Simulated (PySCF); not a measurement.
# CH₇Ge₂NSi: NMR shifts at several levels of theory, part 2 of 2

PySCF 2.14.0. Atoms count from 0. The steps go on from the part before.

### 6 Shielding tensors: PBE0/cc-pVDZ

Job settings and geometry (Å):

```
{"job": {"kind": "nmr", "xc": "PBE0", "basis": "cc-pVDZ", "pop": true}, "charge": 0, "multiplicity": 1}
N      1.308500     3.026942    -0.199090
C      1.607515     1.910049    -0.293542
Ge     1.991556     0.021284    -0.422645
Ge     0.015618    -1.094014     0.434144
Si    -1.869500    -0.224421    -0.734596
H      3.279793    -0.207727     0.380265
H      2.234244    -0.249019    -1.914978
H      0.184898    -2.608626     0.206415
H     -0.063964    -0.822191     1.947053
H     -1.705347    -0.537251    -2.186500
H     -1.917880     1.254006    -0.541944
H     -3.130238    -0.846786    -0.231427
```

Method: GIAO PBE0/cc-pVDZ NMR shielding, non-relativistic, gas phase.

Standard output:

```text
coarse grid: 48848 points
cycle   1  E = -4539.6884374403  dE = -1.011e+00  |g| = 4.054e-01  |ddm| = 6.252e+00
cycle   2  E = -4539.5518504845  dE =  1.366e-01  |g| = 8.568e-01  |ddm| = 1.739e+00
cycle   3  E = -4539.7298208801  dE = -1.780e-01  |g| = 1.092e-01  |ddm| = 1.074e+00
cycle   4  E = -4539.7325521042  dE = -2.731e-03  |g| = 2.516e-02  |ddm| = 2.541e-01
cycle   5  E = -4539.7327291368  dE = -1.770e-04  |g| = 4.213e-03  |ddm| = 6.502e-02
cycle   6  E = -4539.7327353996  dE = -6.263e-06  |g| = 7.247e-04  |ddm| = 1.162e-02
final grid: 97808 points
cycle   7  E = -4539.7327390116  dE =  6.761e-08  |g| = 9.975e-04  |ddm| = 3.829e-03
cycle   8  E = -4539.7327381700  dE =  8.416e-07  |g| = 2.198e-03  |ddm| = 4.112e-03
cycle   9  E = -4539.7327392575  dE = -1.087e-06  |g| = 2.407e-04  |ddm| = 2.503e-03
cycle  10  E = -4539.7327392757  dE = -1.817e-08  |g| = 1.811e-05  |ddm| = 5.613e-04
cycle  11  E = -4539.7327392758  dE = -9.459e-11  |g| = 2.637e-06  |ddm| = 5.058e-05
converged SCF energy = -4539.7327392758

GIAO shielding tensors (ppm)
atom      isotropic    diamagn.    paramagn.     s11        s22        s33       span
  0 N      -70.227     339.231    -409.458   -256.831   -255.634    301.784    558.615
  1 C       82.149     262.447    -180.298    -24.600    -20.203    291.249    315.849
  2 Ge    1779.603    2755.671    -976.068   1745.639   1772.954   1820.214     74.575
  3 Ge    1811.663    2756.485    -944.821   1802.756   1811.061   1821.174     18.417
  4 Si     503.652     882.642    -378.990    498.508    498.843    513.604     15.096
  5 H       26.778      27.018      -0.240     20.044     21.444     38.845     18.801
  6 H       26.974      28.082      -1.108     20.937     21.592     38.394     17.457
  7 H       27.670      28.830      -1.161     21.111     22.038     39.860     18.749
  8 H       27.507      29.714      -2.206     20.911     22.142     39.469     18.557
  9 H       27.595      29.834      -2.239     23.821     25.570     33.395      9.573
 10 H       27.268      31.035      -3.767     23.134     26.105     32.566      9.433
 11 H       27.423      28.972      -1.549     23.567     24.685     34.018     10.450
```

It took 17 s on 1 thread of Arm Neoverse V1, shared host; peak memory 0.88 GiB.

Key values: δ C1 114.6, N0 343.4, Ge2 -236, Ge3 -269, H5 4.41, H9 3.86 ppm (means over like atoms).

### 7 NMR shieldings: PBE0/cc-pVTZ

The job, as its differences from that of step 6:

```diff
@@ -1,2 +1,2 @@
-{"job": {"kind": "nmr", "xc": "PBE0", "basis": "cc-pVDZ", "pop": true}, "charge": 0, "multiplicity": 1}
+{"job": {"kind": "nmr", "xc": "PBE0", "basis": "cc-pVTZ", "pop": true}, "charge": 0, "multiplicity": 1}
 N      1.308500     3.026942    -0.199090
```

Level: GIAO PBE0/cc-pVTZ NMR shielding, non-relativistic, gas phase.

Standard output:

```text
coarse grid: 48848 points
cycle   1  E = -4539.8457898776  dE = -1.047e+00  |g| = 6.698e-01  |ddm| = 6.274e+00
cycle   2  E = -4539.6984080236  dE =  1.474e-01  |g| = 1.033e+00  |ddm| = 1.699e+00
cycle   3  E = -4539.8900692934  dE = -1.917e-01  |g| = 3.435e-01  |ddm| = 1.291e+00
cycle   4  E = -4539.9136487212  dE = -2.358e-02  |g| = 2.983e-02  |ddm| = 3.615e-01
cycle   5  E = -4539.9138123059  dE = -1.636e-04  |g| = 9.911e-03  |ddm| = 5.709e-02
cycle   6  E = -4539.9138448507  dE = -3.254e-05  |g| = 1.238e-03  |ddm| = 2.027e-02
cycle   7  E = -4539.9138452753  dE = -4.247e-07  |g| = 2.998e-04  |ddm| = 2.142e-03
final grid: 97808 points
cycle   8  E = -4539.9138369976  dE = -6.280e-09  |g| = 4.506e-04  |ddm| = 2.705e-03
cycle   9  E = -4539.9138368378  dE =  1.597e-07  |g| = 9.788e-04  |ddm| = 1.428e-03
cycle  10  E = -4539.9138370330  dE = -1.951e-07  |g| = 1.254e-04  |ddm| = 1.040e-03
cycle  11  E = -4539.9138370356  dE = -2.648e-09  |g| = 6.608e-06  |ddm| = 1.231e-04
cycle  12  E = -4539.9138370356  dE = -1.910e-11  |g| = 2.338e-06  |ddm| = 1.559e-05
converged SCF energy = -4539.9138370356

GIAO shielding tensors (ppm)
atom      isotropic    diamagn.    paramagn.     s11        s22        s33       span
  0 N      -97.713     333.893    -431.607   -296.476   -295.496    298.832    595.308
  1 C       66.086     266.979    -200.893    -48.915    -43.903    291.076    339.991
  2 Ge    1670.238    2756.072   -1085.834   1629.831   1685.502   1695.380     65.548
  3 Ge    1740.782    2757.324   -1016.542   1727.038   1740.205   1755.102     28.064
  4 Si     456.995     886.386    -429.391    451.691    456.253    463.041     11.350
  5 H       26.742      27.299      -0.557     20.130     21.503     38.592     18.462
  6 H       26.934      28.265      -1.331     20.992     21.633     38.177     17.185
  7 H       27.614      28.973      -1.359     21.151     22.007     39.685     18.534
  8 H       27.486      29.898      -2.412     21.003     22.207     39.248     18.245
  9 H       27.517      29.714      -2.196     23.887     25.574     33.092      9.205
 10 H       27.199      30.922      -3.723     23.209     26.148     32.241      9.032
 11 H       27.356      28.902      -1.546     23.656     24.726     33.684     10.029
```

It took 51 s on 1 thread of Arm Neoverse V1, shared host; peak memory 1.2 GiB.

In short: δ C1 121.2, N0 364.5, Ge2 -255, Ge3 -325, H5 4.45, H9 3.93 ppm (means over like atoms).

### 8 Nuclear shieldings: PBE0/aug-cc-pVDZ

The job, as its differences from that of step 7:

```diff
@@ -1,2 +1,2 @@
-{"job": {"kind": "nmr", "xc": "PBE0", "basis": "cc-pVTZ", "pop": true}, "charge": 0, "multiplicity": 1}
+{"job": {"kind": "nmr", "xc": "PBE0", "basis": "aug-cc-pVDZ", "pop": true}, "charge": 0, "multiplicity": 1}
 N      1.308500     3.026942    -0.199090
```

With the program's defaults for keys left out, this is: GIAO PBE0/aug-cc-pVDZ NMR shielding, non-relativistic, gas phase.

Standard output:

```text
coarse grid: 48848 points
cycle   1  E = -4539.6989128409  dE = -1.020e+00  |g| = 4.028e-01  |ddm| = 7.265e+00
cycle   2  E = -4539.5699334010  dE =  1.290e-01  |g| = 8.368e-01  |ddm| = 1.950e+00
cycle   3  E = -4539.7381869062  dE = -1.683e-01  |g| = 1.208e-01  |ddm| = 1.177e+00
cycle   4  E = -4539.7413670364  dE = -3.180e-03  |g| = 2.593e-02  |ddm| = 2.980e-01
cycle   5  E = -4539.7415502361  dE = -1.832e-04  |g| = 5.053e-03  |ddm| = 7.083e-02
cycle   6  E = -4539.7415589552  dE = -8.719e-06  |g| = 7.444e-04  |ddm| = 1.499e-02
final grid: 97808 points
cycle   7  E = -4539.7415625122  dE = -3.780e-09  |g| = 8.789e-04  |ddm| = 8.778e-03
cycle   8  E = -4539.7415619826  dE =  5.297e-07  |g| = 1.781e-03  |ddm| = 4.224e-03
cycle   9  E = -4539.7415627078  dE = -7.252e-07  |g| = 3.029e-04  |ddm| = 2.407e-03
cycle  10  E = -4539.7415627327  dE = -2.495e-08  |g| = 2.179e-05  |ddm| = 6.056e-04
cycle  11  E = -4539.7415627329  dE = -1.382e-10  |g| = 3.085e-06  |ddm| = 6.139e-05
converged SCF energy = -4539.7415627329

GIAO shielding tensors (ppm)
atom      isotropic    diamagn.    paramagn.     s11        s22        s33       span
  0 N      -63.978     314.905    -378.883   -248.214   -246.116    302.397    550.611
  1 C       76.115     267.544    -191.429    -33.878    -28.476    290.699    324.577
  2 Ge    1772.737    2760.251    -987.513   1730.792   1784.616   1802.804     72.011
  3 Ge    1811.691    2763.057    -951.366   1802.510   1808.394   1824.170     21.661
  4 Si     510.634     893.145    -382.511    503.500    505.062    523.339     19.840
  5 H       26.662      25.873       0.789     19.969     21.394     38.621     18.652
  6 H       26.862      27.395      -0.533     20.879     21.492     38.215     17.336
  7 H       27.568      28.973      -1.404     21.083     21.926     39.696     18.613
  8 H       27.443      29.604      -2.161     20.904     22.140     39.285     18.380
  9 H       27.569      30.584      -3.015     23.850     25.528     33.329      9.480
 10 H       27.244      31.739      -4.495     23.172     26.116     32.445      9.272
 11 H       27.386      29.652      -2.266     23.623     24.651     33.884     10.261
```

Wall time 32 s (1 thread of Arm Neoverse V1, shared host); peak memory 1.1 GiB.

Key values: δ C1 119.0, N0 333.8, Ge2 -259, Ge3 -298, H5 4.63, H9 4.00 ppm (means over like atoms).

### 9 Nuclear shieldings: PBE0/pcSseg-0

The job, as its differences from that of step 8:

```diff
@@ -1,2 +1,2 @@
-{"job": {"kind": "nmr", "xc": "PBE0", "basis": "aug-cc-pVDZ", "pop": true}, "charge": 0, "multiplicity": 1}
+{"job": {"kind": "nmr", "xc": "PBE0", "basis": "pcSseg-0", "pop": true}, "charge": 0, "multiplicity": 1}
 N      1.308500     3.026942    -0.199090
```

Level: GIAO PBE0/pcSseg-0 NMR shielding, non-relativistic, gas phase.

Standard output:

```text
coarse grid: 48848 points
cycle   1  E = -4534.4040732809  dE = -2.053e+00  |g| = 3.809e-01  |ddm| = 3.666e+00
cycle   2  E = -4534.3060743987  dE =  9.800e-02  |g| = 7.545e-01  |ddm| = 1.221e+00
cycle   3  E = -4534.4356321048  dE = -1.296e-01  |g| = 1.173e-01  |ddm| = 7.660e-01
cycle   4  E = -4534.4385551966  dE = -2.923e-03  |g| = 1.876e-02  |ddm| = 1.404e-01
cycle   5  E = -4534.4386585063  dE = -1.033e-04  |g| = 2.398e-03  |ddm| = 2.843e-02
cycle   6  E = -4534.4386601863  dE = -1.680e-06  |g| = 6.473e-04  |ddm| = 5.255e-03
final grid: 97808 points
cycle   7  E = -4534.4386938673  dE = -2.818e-08  |g| = 6.538e-04  |ddm| = 2.045e-03
cycle   8  E = -4534.4386936526  dE =  2.148e-07  |g| = 1.205e-03  |ddm| = 2.071e-03
cycle   9  E = -4534.4386939696  dE = -3.170e-07  |g| = 2.888e-04  |ddm| = 1.208e-03
cycle  10  E = -4534.4386939895  dE = -1.991e-08  |g| = 9.545e-06  |ddm| = 3.217e-04
cycle  11  E = -4534.4386939895  dE = -7.276e-12  |g| = 1.046e-06  |ddm| = 1.985e-05
converged SCF energy = -4534.4386939895

GIAO shielding tensors (ppm)
atom      isotropic    diamagn.    paramagn.     s11        s22        s33       span
  0 N     -115.062     324.765    -439.827   -324.784   -322.059    301.656    626.440
  1 C       59.374     280.989    -221.615    -60.197    -54.911    293.231    353.428
  2 Ge    1826.282    2743.322    -917.040   1789.139   1842.996   1846.711     57.572
  3 Ge    1909.257    2749.927    -840.670   1898.616   1909.860   1919.294     20.679
  4 Si     501.778     880.974    -379.196    487.384    493.739    524.211     36.827
  5 H       27.977      27.482       0.495     20.653     23.285     39.994     19.341
  6 H       28.077      27.741       0.336     21.642     23.263     39.327     17.684
  7 H       29.298      29.591      -0.293     22.143     23.921     41.831     19.688
  8 H       28.989      29.673      -0.685     22.021     23.982     40.963     18.942
  9 H       29.393      29.569      -0.176     25.211     27.411     35.555     10.344
 10 H       29.130      30.199      -1.069     24.562     28.109     34.718     10.156
 11 H       29.375      29.367       0.008     25.050     26.681     36.395     11.345
```

Run time: 9.5 s. Hardware: 1 thread of Arm Neoverse V1, shared host; peak memory 0.73 GiB.

Key values: δ C1 134.1, N0 381.1, Ge2 -278, Ge3 -361, H5 4.80, H7 3.69 ppm (means over like atoms).

### 10 Run by run: NMR shifts

Shifts (ppm) of some atoms, chosen among heavy atoms and hydrogens apart, means over like atoms, with basis size and wall time:

```csv
run,C1,H5,H9,N0,Ge2,Ge3,Si4,functions,time
PBE0/6-31G*,109.4,4.61,4.05,322.6,-217,-271,-63.5,124,15 s
PBE0/def2-SVP,113.9,4.37,3.88,342.5,-277,-301,-93.3,145,16 s
PBE0/def2-TZVP,122.6,4.60,4.14,364.9,-263,-332,-101.5,237,37 s
PBE0/cc-pVDZ,114.6,4.41,3.86,343.4,-236,-269,-85.0,135,17 s
PBE0/cc-pVTZ,121.2,4.45,3.93,364.5,-255,-325,-97.0,278,51 s
PBE0/aug-cc-pVDZ,119.0,4.63,4.00,333.8,-259,-298,-93.9,208,32 s
PBE0/pcSseg-0,134.1,4.80,3.53,381.1,-278,-361,-153.3,95,9.5 s
```

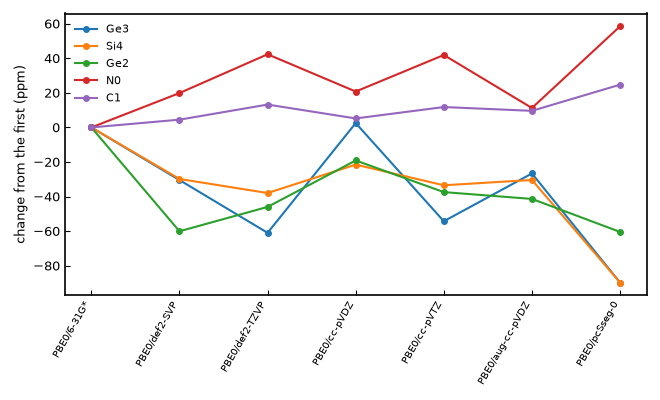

How five of the tabulated atoms move from run to run.

### 11 Results

What follows sums up all 2 parts.

```
                                                            quantity                 value
                                                         point group                    C1
                                rotational constants (main isotopes)  2.06, 0.99, 0.75 GHz
                                13C shifts against TMS (PBE0/6-31G*)             109.4 ppm
1H shifts against TMS (PBE0/6-31G*, means over atoms taken as alike)  4.61, 4.05, 3.87 ppm
                                15N shifts against NH3 (PBE0/6-31G*)             322.6 ppm
                             73Ge shifts against GeMe4 (PBE0/6-31G*)        -217, -271 ppm
                               29Si shifts against TMS (PBE0/6-31G*)             -63.5 ppm
                                           range of the shift of Ge3      -361 to -269 ppm
```

Single values in the summary come from the first sound run of each kind (PBE0/6-31G*), which need not be the best level. The start of the PBE0/def2-SVP relaxation was shaken at random by about 0.01 Å, so part of the energy gained, and of the first lengths quoted, undoes that. The optimisation took 6 steps and gained 0.291 eV; among the close pairs (by a distance rule), Ge2–Ge3 changed most, from 2.359 to 2.425 Å. At PBE0/6-31G*: The largest span, 551 ppm, is at N0, where the paramagnetic term is -401 ppm. Across the 7 runs the shift of Ge3 moves most, between -361 (PBE0/pcSseg-0) and -269 ppm (PBE0/cc-pVDZ). Spin-orbit coupling is left out, which matters for shieldings and couplings at and beside the heavy atoms.
